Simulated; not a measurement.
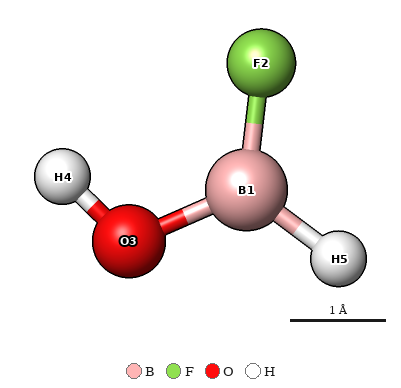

The input geometry (ball-and-stick view, seen on its broad side; atoms are numbered from 1 in the order of the input).

Molecular dynamics, with input and output: BH2OF (part 1 of 4)

The run: molecular dynamics of BH2OF. Method and program: RKS PBE/def2-SVP.

It belongs to a series of runs on one base structure; here: dynamics from the start. Figures and captions count atoms from 1; the log counts them from 0 in places.

## Input
```yaml
crystal:
  periodic: [false, false, false]
  atoms:
    - { symbol: B, position_ang: [-0.044248, -0.067217, -0.095518] }
    - { symbol: F, position_ang: [0.142288, -0.170424, 1.230425] }
    - { symbol: O, position_ang: [0.957993, -0.365155, -0.95442] }
    - { symbol: H, position_ang: [1.77061, -0.645078, -0.489795] }
    - { symbol: H, position_ang: [-1.115143, 0.295974, -0.530591] }
basis:
  gaussian: { orbitals: def2-SVP }
hamiltonian:
  xc: pbe
md:
  timestep: 0.5
  n_steps: 150
  ensemble: nvt_nose_hoover
  temperature: 400.0
  initial_velocities: maxwell_boltzmann
  seed: 681754
  masses: [{ species: H, mass: 2.014 }]
```

Launch command:
```bash
dft run input.yaml --threads 1 --pin off --max-ram 2048MiB --backend cpu --events-out ev --progress --plain --runs-dir out
```

## What the program printed
```
Engine: dft, aarch64-unknown-linux-gnu
Functional definition: PBE
  parameter kappa = 0.804
  parameter beta = 0.06672455060314922
  exchange = pbe_x(kappa = kappa, mu = beta*pi^2/3)
  correlation = pbe_c(beta = beta)
561 factors; their error is unknown
mean field evaluation 1: about -5461.0604 eV, gradient 5.1e1 eV
mean field evaluation 2: about -5446.4837 eV, gradient 1.0e2 eV
mean field evaluation 4: about -5465.4498 eV, gradient 6.6e0 eV
mean field evaluation 8: about -5465.4949 eV, gradient 6.4e-2 eV
mean field -5465.49495038 eV, -200.8532347810 hartree, gradient 2.9e-5 eV, S^2 0.000000; 0 other end points of the search recorded, 0 dependent functions left out
the calculation of the forces begins
reference -5465.49497565 eV, -200.8532357095 hartree; 12, 12 occupied and 40, 40 virtual orbitals, 561 factors
md step     0: t =     0.00 fs  T =   400.0 K  F+E_penalty+E_count = -5465.49495038 eV  E_kin = 0.155112 eV  conserved = -5465.33983838 eV  (22 SCF iters)
these checks for a lower state are left out or cut short: starts, cluster_reference, orbital_swaps, neighbouring_geometries, increment
561 factors; their error is unknown
mean field evaluation 16: about -5465.5115 eV, gradient 1.6e-3 eV
mean field -5465.49027118 eV, -200.8530628234 hartree, gradient 1.5e-5 eV, S^2 0.000000; 0 other end points of the search recorded, 0 dependent functions left out
the calculation of the forces begins
reference -5465.49029650 eV, -200.8530637539 hartree; 12, 12 occupied and 40, 40 virtual orbitals, 561 factors
md step     1: t =     0.50 fs  T =   388.2 K  F+E_penalty+E_count = -5465.49027118 eV  E_kin = 0.150540 eV  conserved = -5465.33973116 eV  (26 SCF iters)
[... from here on the SCF iterations and repeated set-up lines of each step are left out, up to the last step ...]
md step     2: t =     1.00 fs  T =   355.7 K  F+E_penalty+E_count = -5465.47747212 eV  E_kin = 0.137934 eV  conserved = -5465.33953860 eV  (26 SCF iters)
md step     3: t =     1.50 fs  T =   309.8 K  F+E_penalty+E_count = -5465.45944154 eV  E_kin = 0.120128 eV  conserved = -5465.33931459 eV  (27 SCF iters)
md step     4: t =     2.00 fs  T =   259.3 K  F+E_penalty+E_count = -5465.43963759 eV  E_kin = 0.100538 eV  conserved = -5465.33910266 eV  (26 SCF iters)
md step     5: t =     2.50 fs  T =   212.6 K  F+E_penalty+E_count = -5465.42138639 eV  E_kin = 0.082460 eV  conserved = -5465.33893291 eV  (27 SCF iters)
md step     6: t =     3.00 fs  T =   176.8 K  F+E_penalty+E_count = -5465.40738050 eV  E_kin = 0.068568 eV  conserved = -5465.33882366 eV  (27 SCF iters)
md step     7: t =     3.50 fs  T =   156.3 K  F+E_penalty+E_count = -5465.39936175 eV  E_kin = 0.060593 eV  conserved = -5465.33878510 eV  (26 SCF iters)
md step     8: t =     4.00 fs  T =   152.5 K  F+E_penalty+E_count = -5465.39794356 eV  E_kin = 0.059146 eV  conserved = -5465.33882154 eV  (27 SCF iters)
md step     9: t =     4.50 fs  T =   164.1 K  F+E_penalty+E_count = -5465.40254059 eV  E_kin = 0.063642 eV  conserved = -5465.33893163 eV  (27 SCF iters)
md step    10: t =     5.00 fs  T =   186.6 K  F+E_penalty+E_count = -5465.41140332 eV  E_kin = 0.072342 eV  conserved = -5465.33910632 eV  (27 SCF iters)
md step    11: t =     5.50 fs  T =   212.8 K  F+E_penalty+E_count = -5465.42178968 eV  E_kin = 0.082526 eV  conserved = -5465.33932439 eV  (27 SCF iters)
md step    12: t =     6.00 fs  T =   234.3 K  F+E_penalty+E_count = -5465.43033452 eV  E_kin = 0.090867 eV  conserved = -5465.33954813 eV  (27 SCF iters)
md step    13: t =     6.50 fs  T =   242.6 K  F+E_penalty+E_count = -5465.43367444 eV  E_kin = 0.094056 eV  conserved = -5465.33972186 eV  (25 SCF iters)
md step    14: t =     7.00 fs  T =   231.3 K  F+E_penalty+E_count = -5465.42932856 eV  E_kin = 0.089677 eV  conserved = -5465.33978051 eV  (27 SCF iters)
md step    15: t =     7.50 fs  T =   199.0 K  F+E_penalty+E_count = -5465.41668783 eV  E_kin = 0.077168 eV  conserved = -5465.33967225 eV  (26 SCF iters)
md step    16: t =     8.00 fs  T =   150.9 K  F+E_penalty+E_count = -5465.39775358 eV  E_kin = 0.058534 eV  conserved = -5465.33939325 eV  (23 SCF iters)
md step    17: t =     8.50 fs  T =    98.7 K  F+E_penalty+E_count = -5465.37710807 eV  E_kin = 0.038282 eV  conserved = -5465.33901656 eV  (25 SCF iters)
md step    18: t =     9.00 fs  T =    57.4 K  F+E_penalty+E_count = -5465.36072576 eV  E_kin = 0.022245 eV  conserved = -5465.33868354 eV  (26 SCF iters)
md step    19: t =     9.50 fs  T =    39.9 K  F+E_penalty+E_count = -5465.35380008 eV  E_kin = 0.015469 eV  conserved = -5465.33854178 eV  (26 SCF iters)
md step    20: t =    10.00 fs  T =    51.8 K  F+E_penalty+E_count = -5465.35852559 eV  E_kin = 0.020085 eV  conserved = -5465.33865934 eV  (27 SCF iters)
md step    21: t =    10.50 fs  T =    88.5 K  F+E_penalty+E_count = -5465.37308367 eV  E_kin = 0.034336 eV  conserved = -5465.33898076 eV  (27 SCF iters)
md step    22: t =    11.00 fs  T =   137.6 K  F+E_penalty+E_count = -5465.39246299 eV  E_kin = 0.053357 eV  conserved = -5465.33936319 eV  (26 SCF iters)
md step    23: t =    11.50 fs  T =   183.7 K  F+E_penalty+E_count = -5465.41059930 eV  E_kin = 0.071232 eV  conserved = -5465.33966086 eV  (27 SCF iters)
md step    24: t =    12.00 fs  T =   214.5 K  F+E_penalty+E_count = -5465.42260954 eV  E_kin = 0.083159 eV  conserved = -5465.33979169 eV  (27 SCF iters)
md step    25: t =    12.50 fs  T =   223.7 K  F+E_penalty+E_count = -5465.42611592 eV  E_kin = 0.086760 eV  conserved = -5465.33975155 eV  (27 SCF iters)
md step    26: t =    13.00 fs  T =   212.1 K  F+E_penalty+E_count = -5465.42140303 eV  E_kin = 0.082267 eV  conserved = -5465.33958781 eV  (27 SCF iters)
md step    27: t =    13.50 fs  T =   185.4 K  F+E_penalty+E_count = -5465.41075684 eV  E_kin = 0.071897 eV  conserved = -5465.33936443 eV  (26 SCF iters)
md step    28: t =    14.00 fs  T =   151.9 K  F+E_penalty+E_count = -5465.39750208 eV  E_kin = 0.058916 eV  conserved = -5465.33913774 eV  (26 SCF iters)
md step    29: t =    14.50 fs  T =   120.6 K  F+E_penalty+E_count = -5465.38511567 eV  E_kin = 0.046760 eV  conserved = -5465.33894693 eV  (26 SCF iters)
md step    30: t =    15.00 fs  T =    99.0 K  F+E_penalty+E_count = -5465.37657971 eV  E_kin = 0.038389 eV  conserved = -5465.33881501 eV  (26 SCF iters)
md step    31: t =    15.50 fs  T =    92.5 K  F+E_penalty+E_count = -5465.37398284 eV  E_kin = 0.035884 eV  conserved = -5465.33875313 eV  (26 SCF iters)
md step    32: t =    16.00 fs  T =   103.8 K  F+E_penalty+E_count = -5465.37831370 eV  E_kin = 0.040236 eV  conserved = -5465.33876503 eV  (27 SCF iters)
md step    33: t =    16.50 fs  T =   132.2 K  F+E_penalty+E_count = -5465.38938542 eV  E_kin = 0.051264 eV  conserved = -5465.33884939 eV  (26 SCF iters)
md step    34: t =    17.00 fs  T =   174.4 K  F+E_penalty+E_count = -5465.40585610 eV  E_kin = 0.067640 eV  conserved = -5465.33899972 eV  (23 SCF iters)
md step    35: t =    17.50 fs  T =   224.4 K  F+E_penalty+E_count = -5465.42534718 eV  E_kin = 0.087003 eV  conserved = -5465.33920178 eV  (27 SCF iters)
md step    36: t =    18.00 fs  T =   273.9 K  F+E_penalty+E_count = -5465.44469618 eV  E_kin = 0.106219 eV  conserved = -5465.33942937 eV  (27 SCF iters)
md step    37: t =    18.50 fs  T =   314.2 K  F+E_penalty+E_count = -5465.46040004 eV  E_kin = 0.121825 eV  conserved = -5465.33964125 eV  (26 SCF iters)
md step    38: t =    19.00 fs  T =   337.0 K  F+E_penalty+E_count = -5465.46928776 eV  E_kin = 0.130699 eV  conserved = -5465.33978188 eV  (26 SCF iters)
md step    39: t =    19.50 fs  T =   337.6 K  F+E_penalty+E_count = -5465.46938654 eV  E_kin = 0.130920 eV  conserved = -5465.33979361 eV  (27 SCF iters)
md step    40: t =    20.00 fs  T =   316.2 K  F+E_penalty+E_count = -5465.46078568 eV  E_kin = 0.122602 eV  conserved = -5465.33964083 eV  (27 SCF iters)
md step    41: t =    20.50 fs  T =   279.4 K  F+E_penalty+E_count = -5465.44611930 eV  E_kin = 0.108354 eV  conserved = -5465.33934202 eV  (26 SCF iters)
md step    42: t =    21.00 fs  T =   239.6 K  F+E_penalty+E_count = -5465.43020677 eV  E_kin = 0.092903 eV  conserved = -5465.33898720 eV  (26 SCF iters)
md step    43: t =    21.50 fs  T =   210.7 K  F+E_penalty+E_count = -5465.41862759 eV  E_kin = 0.081689 eV  conserved = -5465.33871537 eV  (26 SCF iters)
md step    44: t =    22.00 fs  T =   203.3 K  F+E_penalty+E_count = -5465.41560374 eV  E_kin = 0.078821 eV  conserved = -5465.33864782 eV  (27 SCF iters)
md step    45: t =    22.50 fs  T =   220.0 K  F+E_penalty+E_count = -5465.42218207 eV  E_kin = 0.085323 eV  conserved = -5465.33881644 eV  (26 SCF iters)
md step    46: t =    23.00 fs  T =   254.5 K  F+E_penalty+E_count = -5465.43575563 eV  E_kin = 0.098676 eV  conserved = -5465.33914343 eV  (27 SCF iters)
md step    47: t =    23.50 fs  T =   293.8 K  F+E_penalty+E_count = -5465.45121674 eV  E_kin = 0.113915 eV  conserved = -5465.33948974 eV  (26 SCF iters)
md step    48: t =    24.00 fs  T =   324.0 K  F+E_penalty+E_count = -5465.46304635 eV  E_kin = 0.125644 eV  conserved = -5465.33973229 eV  (27 SCF iters)
md step    49: t =    24.50 fs  T =   335.0 K  F+E_penalty+E_count = -5465.46721958 eV  E_kin = 0.129890 eV  conserved = -5465.33981229 eV  (27 SCF iters)
md step    50: t =    25.00 fs  T =   322.5 K  F+E_penalty+E_count = -5465.46217557 eV  E_kin = 0.125073 eV  conserved = -5465.33973827 eV  (27 SCF iters)
md step    51: t =    25.50 fs  T =   288.8 K  F+E_penalty+E_count = -5465.44876884 eV  E_kin = 0.111990 eV  conserved = -5465.33955886 eV  (26 SCF iters)
md step    52: t =    26.00 fs  T =   240.2 K  F+E_penalty+E_count = -5465.42957569 eV  E_kin = 0.093150 eV  conserved = -5465.33933247 eV  (23 SCF iters)
md step    53: t =    26.50 fs  T =   185.4 K  F+E_penalty+E_count = -5465.40800510 eV  E_kin = 0.071906 eV  conserved = -5465.33910871 eV  (27 SCF iters)
md step    54: t =    27.00 fs  T =   133.3 K  F+E_penalty+E_count = -5465.38751286 eV  E_kin = 0.051680 eV  conserved = -5465.33892161 eV  (26 SCF iters)
md step    55: t =    27.50 fs  T =    91.3 K  F+E_penalty+E_count = -5465.37103663 eV  E_kin = 0.035392 eV  conserved = -5465.33879125 eV  (27 SCF iters)
md step    56: t =    28.00 fs  T =    64.7 K  F+E_penalty+E_count = -5465.36064698 eV  E_kin = 0.025107 eV  conserved = -5465.33872765 eV  (26 SCF iters)
md step    57: t =    28.50 fs  T =    56.3 K  F+E_penalty+E_count = -5465.35736262 eV  E_kin = 0.021848 eV  conserved = -5465.33873450 eV  (20 SCF iters)
md step    58: t =    29.00 fs  T =    65.8 K  F+E_penalty+E_count = -5465.36107894 eV  E_kin = 0.025523 eV  conserved = -5465.33881088 eV  (26 SCF iters)
md step    59: t =    29.50 fs  T =    90.1 K  F+E_penalty+E_count = -5465.37058393 eV  E_kin = 0.034933 eV  conserved = -5465.33895084 eV  (27 SCF iters)
md step    60: t =    30.00 fs  T =   123.5 K  F+E_penalty+E_count = -5465.38366844 eV  E_kin = 0.047891 eV  conserved = -5465.33914072 eV  (26 SCF iters)
md step    61: t =    30.50 fs  T =   158.5 K  F+E_penalty+E_count = -5465.39736834 eV  E_kin = 0.061462 eV  conserved = -5465.33935529 eV  (26 SCF iters)
md step    62: t =    31.00 fs  T =   186.7 K  F+E_penalty+E_count = -5465.40839250 eV  E_kin = 0.072394 eV  conserved = -5465.33955460 eV  (26 SCF iters)
md step    63: t =    31.50 fs  T =   200.5 K  F+E_penalty+E_count = -5465.41377314 eV  E_kin = 0.077766 eV  conserved = -5465.33968511 eV  (26 SCF iters)
md step    64: t =    32.00 fs  T =   195.5 K  F+E_penalty+E_count = -5465.41170105 eV  E_kin = 0.075815 eV  conserved = -5465.33969125 eV  (27 SCF iters)
md step    65: t =    32.50 fs  T =   172.1 K  F+E_penalty+E_count = -5465.40235797 eV  E_kin = 0.066744 eV  conserved = -5465.33953882 eV  (26 SCF iters)
md step    66: t =    33.00 fs  T =   137.1 K  F+E_penalty+E_count = -5465.38838102 eV  E_kin = 0.053164 eV  conserved = -5465.33924550 eV  (26 SCF iters)
md step    67: t =    33.50 fs  T =   102.4 K  F+E_penalty+E_count = -5465.37451675 eV  E_kin = 0.039728 eV  conserved = -5465.33889816 eV  (26 SCF iters)
md step    68: t =    34.00 fs  T =    82.0 K  F+E_penalty+E_count = -5465.36624327 eV  E_kin = 0.031785 eV  conserved = -5465.33863184 eV  (26 SCF iters)
md step    69: t =    34.50 fs  T =    86.1 K  F+E_penalty+E_count = -5465.36770809 eV  E_kin = 0.033375 eV  conserved = -5465.33856628 eV  (26 SCF iters)
md step    70: t =    35.00 fs  T =   117.3 K  F+E_penalty+E_count = -5465.37993055 eV  E_kin = 0.045502 eV  conserved = -5465.33873576 eV  (23 SCF iters)
md step    71: t =    35.50 fs  T =   169.3 K  F+E_penalty+E_count = -5465.40028635 eV  E_kin = 0.065633 eV  conserved = -5465.33906732 eV  (26 SCF iters)
md step    72: t =    36.00 fs  T =   228.8 K  F+E_penalty+E_count = -5465.42359102 eV  E_kin = 0.088730 eV  conserved = -5465.33942500 eV  (26 SCF iters)
md step    73: t =    36.50 fs  T =   281.6 K  F+E_penalty+E_count = -5465.44414119 eV  E_kin = 0.109215 eV  conserved = -5465.33968527 eV  (27 SCF iters)
md step    74: t =    37.00 fs  T =   316.7 K  F+E_penalty+E_count = -5465.45762477 eV  E_kin = 0.122828 eV  conserved = -5465.33978634 eV  (27 SCF iters)
md step    75: t =    37.50 fs  T =   329.2 K  F+E_penalty+E_count = -5465.46213803 eV  E_kin = 0.127646 eV  conserved = -5465.33973296 eV  (26 SCF iters)
md step    76: t =    38.00 fs  T =   320.1 K  F+E_penalty+E_count = -5465.45819664 eV  E_kin = 0.124120 eV  conserved = -5465.33957092 eV  (26 SCF iters)
md step    77: t =    38.50 fs  T =   295.2 K  F+E_penalty+E_count = -5465.44808721 eV  E_kin = 0.114466 eV  conserved = -5465.33935773 eV  (26 SCF iters)
md step    78: t =    39.00 fs  T =   262.6 K  F+E_penalty+E_count = -5465.43499813 eV  E_kin = 0.101813 eV  conserved = -5465.33914281 eV  (26 SCF iters)
md step    79: t =    39.50 fs  T =   230.6 K  F+E_penalty+E_count = -5465.42223570 eV  E_kin = 0.089430 eV  conserved = -5465.33896096 eV  (26 SCF iters)
md step    80: t =    40.00 fs  T =   206.7 K  F+E_penalty+E_count = -5465.41264883 eV  E_kin = 0.080148 eV  conserved = -5465.33883308 eV  (27 SCF iters)
md step    81: t =    40.50 fs  T =   196.0 K  F+E_penalty+E_count = -5465.40826546 eV  E_kin = 0.075993 eV  conserved = -5465.33877027 eV  (27 SCF iters)
md step    82: t =    41.00 fs  T =   201.1 K  F+E_penalty+E_count = -5465.41009095 eV  E_kin = 0.077977 eV  conserved = -5465.33877722 eV  (26 SCF iters)
md step    83: t =    41.50 fs  T =   221.8 K  F+E_penalty+E_count = -5465.41801791 eV  E_kin = 0.086006 eV  conserved = -5465.33885434 eV  (26 SCF iters)
md step    84: t =    42.00 fs  T =   255.0 K  F+E_penalty+E_count = -5465.43082019 eV  E_kin = 0.098869 eV  conserved = -5465.33899720 eV  (26 SCF iters)
md step    85: t =    42.50 fs  T =   294.8 K  F+E_penalty+E_count = -5465.44623799 eV  E_kin = 0.114327 eV  conserved = -5465.33919382 eV  (26 SCF iters)
md step    86: t =    43.00 fs  T =   333.5 K  F+E_penalty+E_count = -5465.46119520 eV  E_kin = 0.129332 eV  conserved = -5465.33942004 eV  (26 SCF iters)
md step    87: t =    43.50 fs  T =   362.2 K  F+E_penalty+E_count = -5465.47221225 eV  E_kin = 0.140437 eV  conserved = -5465.33963566 eV  (26 SCF iters)
md step    88: t =    44.00 fs  T =   372.5 K  F+E_penalty+E_count = -5465.47606601 eV  E_kin = 0.144466 eV  conserved = -5465.33978396 eV  (23 SCF iters)
md step    89: t =    44.50 fs  T =   359.4 K  F+E_penalty+E_count = -5465.47067807 eV  E_kin = 0.139382 eV  conserved = -5465.33980284 eV  (27 SCF iters)
md step    90: t =    45.00 fs  T =   322.9 K  F+E_penalty+E_count = -5465.45604945 eV  E_kin = 0.125208 eV  conserved = -5465.33964968 eV  (26 SCF iters)
md step    91: t =    45.50 fs  T =   269.7 K  F+E_penalty+E_count = -5465.43485099 eV  E_kin = 0.104587 eV  conserved = -5465.33933644 eV  (26 SCF iters)
md step    92: t =    46.00 fs  T =   212.7 K  F+E_penalty+E_count = -5465.41215734 eV  E_kin = 0.082494 eV  conserved = -5465.33895244 eV  (26 SCF iters)
md step    93: t =    46.50 fs  T =   167.2 K  F+E_penalty+E_count = -5465.39402133 eV  E_kin = 0.064838 eV  conserved = -5465.33864591 eV  (25 SCF iters)
md step    94: t =    47.00 fs  T =   145.1 K  F+E_penalty+E_count = -5465.38521235 eV  E_kin = 0.056265 eV  conserved = -5465.33855344 eV  (26 SCF iters)
md step    95: t =    47.50 fs  T =   150.1 K  F+E_penalty+E_count = -5465.38716875 eV  E_kin = 0.058196 eV  conserved = -5465.33871801 eV  (26 SCF iters)
md step    96: t =    48.00 fs  T =   175.9 K  F+E_penalty+E_count = -5465.39735282 eV  E_kin = 0.068192 eV  conserved = -5465.33906035 eV  (27 SCF iters)
md step    97: t =    48.50 fs  T =   209.1 K  F+E_penalty+E_count = -5465.41042247 eV  E_kin = 0.081079 eV  conserved = -5465.33942898 eV  (27 SCF iters)
md step    98: t =    49.00 fs  T =   235.0 K  F+E_penalty+E_count = -5465.42050456 eV  E_kin = 0.091121 eV  conserved = -5465.33968625 eV  (26 SCF iters)
md step    99: t =    49.50 fs  T =   242.6 K  F+E_penalty+E_count = -5465.42331873 eV  E_kin = 0.094091 eV  conserved = -5465.33976581 eV  (26 SCF iters)
md step   100: t =    50.00 fs  T =   227.9 K  F+E_penalty+E_count = -5465.41727226 eV  E_kin = 0.088367 eV  conserved = -5465.33967712 eV  (26 SCF iters)
md step   101: t =    50.50 fs  T =   193.2 K  F+E_penalty+E_count = -5465.40341021 eV  E_kin = 0.074919 eV  conserved = -5465.33947501 eV  (26 SCF iters)
md step   102: t =    51.00 fs  T =   145.9 K  F+E_penalty+E_count = -5465.38463474 eV  E_kin = 0.056566 eV  conserved = -5465.33922539 eV  (27 SCF iters)
md step   103: t =    51.50 fs  T =    95.4 K  F+E_penalty+E_count = -5465.36470234 eV  E_kin = 0.037000 eV  conserved = -5465.33898400 eV  (27 SCF iters)
md step   104: t =    52.00 fs  T =    51.3 K  F+E_penalty+E_count = -5465.34733930 eV  E_kin = 0.019908 eV  conserved = -5465.33878911 eV  (26 SCF iters)
md step   105: t =    52.50 fs  T =    21.5 K  F+E_penalty+E_count = -5465.33560714 eV  E_kin = 0.008341 eV  conserved = -5465.33866294 eV  (27 SCF iters)
md step   106: t =    53.00 fs  T =    11.1 K  F+E_penalty+E_count = -5465.33151375 eV  E_kin = 0.004312 eV  conserved = -5465.33861638 eV  (24 SCF iters)
md step   107: t =    53.50 fs  T =    22.2 K  F+E_penalty+E_count = -5465.33581219 eV  E_kin = 0.008593 eV  conserved = -5465.33865274 eV  (17 SCF iters)
md step   108: t =    54.00 fs  T =    53.2 K  F+E_penalty+E_count = -5465.34793402 eV  E_kin = 0.020641 eV  conserved = -5465.33876934 eV  (28 SCF iters)
md step   109: t =    54.50 fs  T =    99.7 K  F+E_penalty+E_count = -5465.36603502 eV  E_kin = 0.038643 eV  conserved = -5465.33895644 eV  (26 SCF iters)
md step   110: t =    55.00 fs  T =   153.9 K  F+E_penalty+E_count = -5465.38716975 eV  E_kin = 0.059689 eV  conserved = -5465.33919335 eV  (26 SCF iters)
md step   111: t =    55.50 fs  T =   206.6 K  F+E_penalty+E_count = -5465.40764699 eV  E_kin = 0.080129 eV  conserved = -5465.33944433 eV  (27 SCF iters)
md step   112: t =    56.00 fs  T =   248.0 K  F+E_penalty+E_count = -5465.42362447 eV  E_kin = 0.096166 eV  conserved = -5465.33965587 eV  (26 SCF iters)
md step   113: t =    56.50 fs  T =   270.0 K  F+E_penalty+E_count = -5465.43196353 eV  E_kin = 0.104711 eV  conserved = -5465.33976256 eV  (27 SCF iters)
md step   114: t =    57.00 fs  T =   269.1 K  F+E_penalty+E_count = -5465.43123681 eV  E_kin = 0.104368 eV  conserved = -5465.33970629 eV  (26 SCF iters)
md step   115: t =    57.50 fs  T =   248.2 K  F+E_penalty+E_count = -5465.42258000 eV  E_kin = 0.096265 eV  conserved = -5465.33946922 eV  (26 SCF iters)
md step   116: t =    58.00 fs  T =   217.2 K  F+E_penalty+E_count = -5465.40988951 eV  E_kin = 0.084225 eV  conserved = -5465.33910666 eV  (26 SCF iters)
md step   117: t =    58.50 fs  T =   190.4 K  F+E_penalty+E_count = -5465.39890608 eV  E_kin = 0.073853 eV  conserved = -5465.33874951 eV  (26 SCF iters)
md step   118: t =    59.00 fs  T =   182.0 K  F+E_penalty+E_count = -5465.39519326 eV  E_kin = 0.070570 eV  conserved = -5465.33855340 eV  (26 SCF iters)
md step   119: t =    59.50 fs  T =   199.5 K  F+E_penalty+E_count = -5465.40179068 eV  E_kin = 0.077352 eV  conserved = -5465.33861244 eV  (27 SCF iters)
md step   120: t =    60.00 fs  T =   240.8 K  F+E_penalty+E_count = -5465.41780284 eV  E_kin = 0.093360 eV  conserved = -5465.33889964 eV  (25 SCF iters)
md step   121: t =    60.50 fs  T =   294.8 K  F+E_penalty+E_count = -5465.43878390 eV  E_kin = 0.114303 eV  conserved = -5465.33928477 eV  (26 SCF iters)
md step   122: t =    61.00 fs  T =   346.3 K  F+E_penalty+E_count = -5465.45866843 eV  E_kin = 0.134276 eV  conserved = -5465.33961392 eV  (26 SCF iters)
md step   123: t =    61.50 fs  T =   381.7 K  F+E_penalty+E_count = -5465.47210571 eV  E_kin = 0.148018 eV  conserved = -5465.33978628 eV  (26 SCF iters)
md step   124: t =    62.00 fs  T =   393.2 K  F+E_penalty+E_count = -5465.47606115 eV  E_kin = 0.152489 eV  conserved = -5465.33978038 eV  (26 SCF iters)
```

Run time: the PBE/def2-SVP dynamics run behind this (5 atoms in its input) took 2.1 min on one thread of Arm Neoverse V1, with a peak memory of 0.089 GiB. The host was shared, so the time is rough. The program was a development build.
